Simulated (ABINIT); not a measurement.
# Soft modes of LiBeH₃

LiBeH₃ in the cubic space group Pm3̄m; a = 3.124 Å. The phonons were computed with LDA in ABINIT from force constants that density-functional perturbation theory gave on 4 × 4 × 4 wavevectors, at the computed lattice constants.

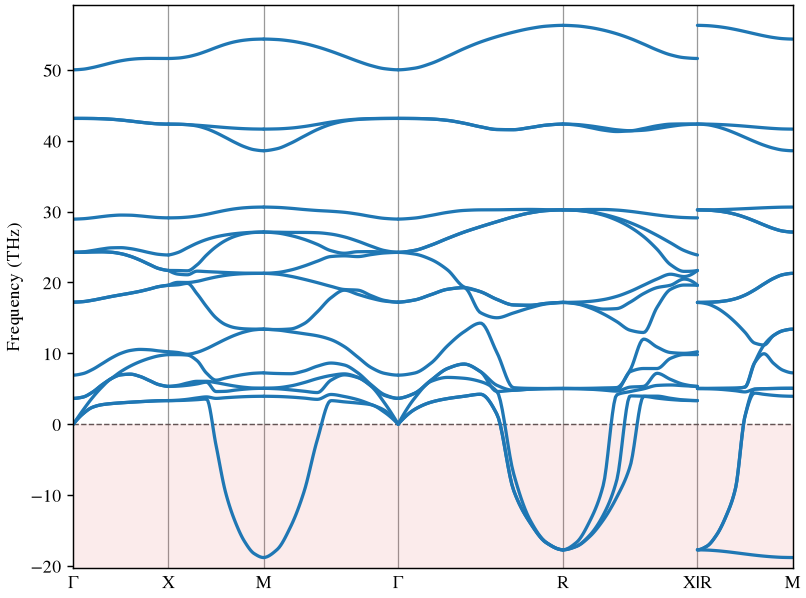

Imaginary frequencies are drawn below zero, as usual. Three branches dip below zero; the softest mode has 18.83i THz, at M. In the harmonic approximation the energy therefore falls when the atoms are displaced along that mode, so this structure of LiBeH₃ isn't a minimum of the energy with LDA. Whether the structure survives at higher temperature isn't settled by this: that takes anharmonic calculations.

This is a hypothetical crystal: its structure was drawn up for calculations, not measured.

Measured cost of this study's runs, whether or not they are used above (ABINIT, LDA, LiBeH3, 5 atoms, k-mesh 8×8×8, cutoff 22 Ha), on shared hosts:

| run | q-mesh | hardware | wall time |
| --- | --- | --- | --- |
| single point | – | 4 MPI ranks of Arm Neoverse N1 | 6.4 s |
| phonons by linear response | 4×4×4 | 4 MPI ranks of Arm Neoverse N1 | 52 min |
| phonon dispersion | 4×4×4 | 1 thread of Arm Neoverse N1 | 1.3 s |

Each time is that of one step. Some steps read the files of earlier runs, which need not all be listed here.
